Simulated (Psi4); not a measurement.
**Excited-state calculation of BH$_{2}$F**

System: BH$_{2}$F.
Method: TDA (BHLYP)/def2-SVP, RKS (Psi4 1.11).

The geometry comes from this level: PBE0-D4/def2-TZVP.

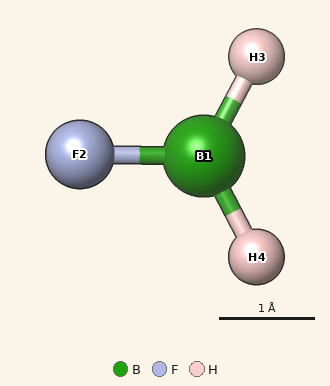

**Figure 1.** The input geometry (ball-and-stick view, seen on its broad side; atoms are numbered from 1 in the order of the input). Bond lengths as drawn: B–F 1.32 Å and B–H 1.20 Å.

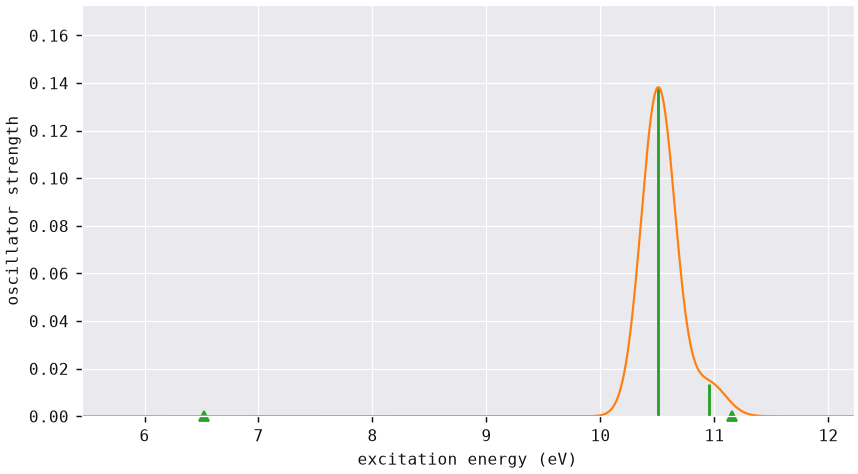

**Figure 2.** Computed excitations as sticks (degenerate states added up, dark ones marked on the axis), with a Gaussian envelope of 0.35 eV full width at half maximum, scaled to the tallest. Of the 4 states the lowest lies at 6.52 eV (f = 0.000); the strongest line is at 10.51 eV, or 118 nm (f = 0.138).

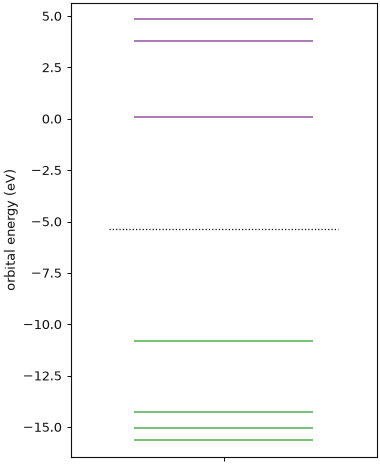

**Figure 3.** Orbital energies near the frontier; the dotted line parts filled from empty levels, and levels within 0.02 eV of each other stand side by side. Highest filled −10.81 eV, lowest empty 0.09 eV, 10.90 eV apart.

The input and output of the run follow.

Input (job.py)
```python
import psi4

psi4.set_memory('1600 MB')
psi4.set_num_threads(1)
psi4.set_output_file('psi4.out', False)

m = psi4.geometry("""
B     -0.05158952    -0.00755890    -0.05820356
F      2.00537736    -0.56068174     1.22813301
H     -1.91334770    -1.22662123     0.35186700
H      0.06462863     1.68110036    -1.56015789
units bohr
symmetry c1
""")

psi4.set_options({
    'basis': 'def2-SVP',
    'puream': True,
    'scf_type': 'pk',
    'dft_radial_points': 99,
    'dft_spherical_points': 590,
    'save_jk': True,
})

from psi4.driver.procrouting.response.scf_response import tdscf_excitations
e_tot, wfn = psi4.energy('BHHLYP', molecule=m, return_wfn=True)
states = tdscf_excitations(wfn, states=4, tda=True)
for k, s in enumerate(states, 1):
    print(f"root {k}: {s['EXCITATION ENERGY'] * 27.211386:.4f} eV  f = {s['OSCILLATOR STRENGTH (LEN)']:.4f}  {s['SYMMETRY']}")
print('E =', round(e_tot, 9))
for k, v in sorted(psi4.core.scalar_variables().items()):
    print(f'{k:45s} {v:18.10f}')
```

Launched with:
```bash
python job.py
```

What the program printed
```
Psi4 1.11 release

   => Loading Basis Set <=

    Name: DEF2-SVP
    Role: ORBITAL
    Keyword: BASIS

         ---------------------------------------------------------
                                   SCF
                              RKS Reference
                        1 Threads,   1525 MiB Core
         ---------------------------------------------------------

  ==> Geometry <==

    Molecular point group: c1
    Full point group: C1

    Geometry (in Bohr), charge = 0, multiplicity = 1:

       Center              X                  Y                   Z               Mass
    ------------   -----------------  -----------------  -----------------  -----------------
         B           -1.165395785705     0.313370602412    -0.728777804508    11.009305360000
         F            0.891571094295    -0.239752237588     0.557558765492    18.998403162730
         H           -3.027153965705    -0.905691727588    -0.318707244508     1.007825032230
         H           -1.049177635705     2.002029862412    -2.230732134508     1.007825032230

  Running in c1 symmetry.

  Rotational constants: A =      7.45578  B =      1.07051  C =      0.93610 [cm^-1]
  Rotational constants: A = 223518.73960  B =  32093.00132  C =  28063.60607 [MHz]
  Nuclear repulsion =   27.175758523276198

  Charge       = 0
  Multiplicity = 1
  Electrons    = 16
  Nalpha       = 8
  Nbeta        = 8

  ==> Algorithm <==

  SCF Algorithm Type is PK.
  DIIS enabled.
  MOM disabled.
  Fractional occupation disabled.
  Guess Type is SAD.
  Energy threshold   = 1.00e-06
  Density threshold  = 1.00e-06
  Integral threshold = 1.00e-12

  ==> Primary Basis <==

  Basis Set: DEF2-SVP
    Blend: DEF2-SVP
    Number of shells: 18
    Number of basis functions: 38
    Number of Cartesian functions: 40
    Spherical Harmonics?: true
    Max angular momentum: 2

  ==> DFT Potential <==

   => LibXC <=

    Version 7.1.2

   => Composite Functional: BHANDHLYP <=

    BHandHLYP Hyb-GGA Exchange-Correlation Functional

    Defined through Gaussian implementation.

    Deriv               =              1
    GGA                 =           TRUE
    Meta                =          FALSE

    Exchange Hybrid     =           TRUE
    MP2 Hybrid          =          FALSE

   => Exchange Functionals <=

    0.5000         Becke 88

   => Exact (HF) Exchange <=

    0.5000               HF

   => Correlation Functionals <=

    1.0000   Lee, Yang & Parr

   => LibXC Density Thresholds  <==

    XC_HYB_GGA_XC_BHANDHLYP:  1.00E-15

   => Molecular Quadrature <=

    Radial Scheme          =       TREUTLER
    Pruning Scheme         =           NONE
    Nuclear Scheme         =       TREUTLER

    Blocking Scheme        =         OCTREE
    BS radius alpha        =              1
    Pruning alpha          =              1
    Radial Points          =             99
    Spherical Points       =            590
    Total Points           =         225450
    Total Blocks           =           1666
    Max Points             =            256
    Max Functions          =             38
    Weights Tolerance      =       1.00E-15

  ==> Integral Setup <==

  Using in-core PK algorithm.
   Calculation information:
      Number of atoms:                   4
      Number of AO shells:              18
      Number of primitives:             34
      Number of atomic orbitals:        40
      Number of basis functions:        38

      Integral cutoff                 1.00e-12
      Number of threads:                 1

  Performing in-core PK
  Using 549822 doubles for integral storage.
  We computed 14706 shell quartets total.
  Whereas there are 14706 unique shell quartets.

  ==> DiskJK: Disk-Based J/K Matrices <==

    J tasked:                  Yes
    K tasked:                  Yes
    wK tasked:                  No
    Memory [MiB]:              908
    Schwarz Cutoff:          1E-12

  Cached 100.0% of DFT collocation blocks in 0.231 [GiB].

  Minimum eigenvalue in the overlap matrix is 2.3528973944E-02.
  Reciprocal condition number of the overlap matrix is 5.9544625941E-03.
    Using symmetric orthogonalization.

  ==> Pre-Iterations <==

  SCF Guess: Superposition of Atomic Densities via on-the-fly atomic UHF (no occupation information).

   -------------------------
    Irrep   Nso     Nmo
   -------------------------
     A         38      38
   -------------------------
    Total      38      38
   -------------------------

  ==> Iterations <==

                        Total Energy        Delta E     RMS |[F,P]|

   @RKS iter SAD:  -125.16524690104021   -1.25165e+02   0.00000e+00
   @RKS iter   1:  -125.75393382281413   -5.88687e-01   6.85138e-03 ADIIS/DIIS
   @RKS iter   2:  -125.75426592434523   -3.32102e-04   7.16919e-03 ADIIS/DIIS
   @RKS iter   3:  -125.77681581256219   -2.25499e-02   5.19494e-04 ADIIS/DIIS
   @RKS iter   4:  -125.77698488903914   -1.69076e-04   6.74780e-05 DIIS
   @RKS iter   5:  -125.77698836758086   -3.47854e-06   8.12744e-06 DIIS
   @RKS iter   6:  -125.77698842067265   -5.30918e-08   9.39447e-07 DIIS
  Energy and wave function converged.

  ==> Post-Iterations <==

   Electrons on quadrature grid:
      Ntotal   =   16.0000000373 ; deviation = 3.729e-08

    Orbital Energies [Eh]
    ---------------------

    Doubly Occupied:

       1A    -25.321900     2A     -7.160704     3A     -1.359576
       4A     -0.659122     5A     -0.575163     6A     -0.552667
       7A     -0.525097     8A     -0.397293

    Virtual:

       9A      0.003155    10A      0.139929    11A      0.177586
      12A      0.233492    13A      0.250181    14A      0.285076
      15A      0.355175    16A      0.553085    17A      0.709494
      18A      0.728166    19A      0.977975    20A      1.119383
      21A      1.172204    22A      1.368256    23A      1.371923
      24A      1.374580    25A      1.440627    26A      1.591939
      27A      1.630370    28A      1.783471    29A      1.870526
      30A      1.937873    31A      2.207384    32A      2.613252
      33A      2.656204    34A      3.211051    35A      3.269202
      36A      3.456013    37A      3.662902    38A      3.926782

    Final Occupation by Irrep:
              A
    DOCC [     8 ]
    NA   [     8 ]
    NB   [     8 ]

  @RKS Final Energy:  -125.77698842067265

   => Energetics <=

    Nuclear Repulsion Energy =             27.1757585232761976
    One-Electron Energy =                -227.1247607810516911
    Two-Electron Energy =                  82.0653577022787459
    DFT Exchange-Correlation Energy =      -7.8933438651758969
    Empirical Dispersion Energy =           0.0000000000000000
    VV10 Nonlocal Energy =                  0.0000000000000000
    Total Energy =                       -125.7769884206726516

Computation Completed

Properties will be evaluated at   0.000000,   0.000000,   0.000000 [a0]

Properties computed using the SCF density matrix

 Multipole Moments:

 ------------------------------------------------------------------------------------
     Multipole            Electronic (a.u.)      Nuclear  (a.u.)        Total (a.u.)
 ------------------------------------------------------------------------------------

 L = 1.  Multiply by 2.5417464519 to convert [e a0] to [Debye]
 Dipole X            :          1.6327122           -1.8791707           -0.2464585
 Dipole Y            :         -0.4392178            0.5054210            0.0662032
 Dipole Z            :          1.0212586           -1.1752995           -0.1540409
 Magnitude           :                                                    0.2980827

 ------------------------------------------------------------------------------------

	total time  =          3 seconds =       0.05 minutes

******************************************************************************************
**********                               WARNING                                **********
**********       The names of excited state variables changed between 1.5       **********
**********     and 1.6. For a quick solution, remove the symmetry specifier     **********
**********   from the variable name. For full details, see 'Notes on Psivars'   **********
**********                        in the documentation.                         **********
******************************************************************************************

         ---------------------------------------------------------
                         TDSCF excitation energies
         ---------------------------------------------------------

  ==> Options <==

     Residual threshold  : 1.0000e-04
     Initial guess       : denominators
     Reference           : RHF
     Solver type         : TDA (Davidson)

  ==> Requested Excitations <==

      4 singlet states with A symmetry

  ==> Seeking the lowest 4 singlet states with A symmetry

                         Generalized Davidson Solver

  ==> Options <==

    Max number of iterations        = 60
    Eigenvector tolerance           = 1.0000e-04
    Max number of expansion vectors = 800

  => Iterations <=
                           Max[D[value]]     Max[|R|]   # vectors
  DavidsonSolver iter   1:   4.15199e-01  7.11997e-02     16
  DavidsonSolver iter   2:   6.55544e-03  1.18424e-02     20
  DavidsonSolver iter   3:   1.42859e-04  1.86240e-03     24
  DavidsonSolver iter   4:   2.66998e-06  2.32637e-04     28
  DavidsonSolver iter   5:   4.59622e-08  5.62216e-05     30      Converged

******************************************************************************************
**********                               WARNING                                **********
**********  Length-gauge rotatory strengths are **NOT** gauge-origin invariant  **********
******************************************************************************************

                                    Excitation Energy         Total Energy        Oscillator Strength             Rotatory Strength
     #   Sym: GS->ES (Trans)        au              eV              au          au (length)    au (velocity)    au (length)    au (velocity)
    ---- -------------------- --------------- --------------- --------------- --------------- --------------- --------------- ---------------
     1        A->A (1 A)       0.23954         6.51810        -125.53745       0.0000          0.0000         -0.0000         -0.0000
     2        A->A (1 A)       0.38614         10.50753       -125.39084       0.1383          0.0535          0.0000          0.0000
     3        A->A (1 A)       0.40255         10.95408       -125.37443       0.0136          0.0006          0.0000         -0.0000
     4        A->A (1 A)       0.40975         11.14982       -125.36724       0.0000          0.0000          0.0000          0.0000

Contributing excitations
Only contributions with abs(coeff) > 1.00e-01 will be printed:

Excited State    1 (1 A):   0.23954 au   190.22 nm f = 0.0000
  Sums of squares: Xssq =  1.000000e+00
      8a  ->   9a     0.994693 (98.941%)

Excited State    2 (1 A):   0.38614 au   118.00 nm f = 0.1383
  Sums of squares: Xssq =  1.000000e+00
      4a  ->   9a     0.194081 ( 3.767%)
      7a  ->   9a    -0.972579 (94.591%)

Excited State    3 (1 A):   0.40255 au   113.19 nm f = 0.0136
  Sums of squares: Xssq =  1.000000e+00
      8a  ->  10a     0.993224 (98.649%)

Excited State    4 (1 A):   0.40975 au   111.20 nm f = 0.0000
  Sums of squares: Xssq =  1.000000e+00
      5a  ->   9a     0.994088 (98.821%)

******************************************************************************************
**********                               WARNING                                **********
**********       The names of excited state variables changed between 1.5       **********
**********     and 1.6. For a quick solution, remove the symmetry specifier     **********
**********   from the variable name. For full details, see 'Notes on Psivars'   **********
**********                        in the documentation.                         **********
******************************************************************************************
```

Standard output
```
root 1: 6.5181 eV  f = 0.0000  A
root 2: 10.5075 eV  f = 0.1383  A
root 3: 10.9541 eV  f = 0.0136  A
root 4: 11.1498 eV  f = 0.0000  A
E = -125.776988421
CURRENT ENERGY                                   -125.7769884207
CURRENT REFERENCE ENERGY                         -125.7769884207
DD SOLVATION ENERGY                                 0.0000000000
DFT FUNCTIONAL TOTAL ENERGY                      -125.7769884207
DFT TOTAL ENERGY                                 -125.7769884207
DFT VV10 ENERGY                                     0.0000000000
DFT XC ENERGY                                      -7.8933438652
GRID ELECTRONS ALPHA                                8.0000000186
GRID ELECTRONS BETA                                 8.0000000186
GRID ELECTRONS TOTAL                               16.0000000373
NUCLEAR REPULSION ENERGY                           27.1757585233
ONE-ELECTRON ENERGY                              -227.1247607811
PCM POLARIZATION ENERGY                             0.0000000000
PE ENERGY                                           0.0000000000
SCF ITERATION ENERGY                             -125.7769884207
SCF ITERATIONS                                      6.0000000000
SCF TOTAL ENERGY                                 -125.7769884207
TWO-ELECTRON ENERGY                                82.0653577023
XC GRID RADIAL POINTS                              99.0000000000
XC GRID SPHERICAL POINTS                          590.0000000000
XC GRID TOTAL POINTS                           225450.0000000000
```

Results in brief

- outcome: converged
- total energy: −125.776988 hartree
- basis functions: 38
- HOMO: −10.81 eV
- LUMO: 0.09 eV
- dipole moment: 0.76 D
- lowest excitation: 6.52 eV
- hardware: 1 thread of AMD EPYC (Zen 3), 128 GiB of memory available, shared host
- wall time: 12 s
- peak memory: 0.45 GiB
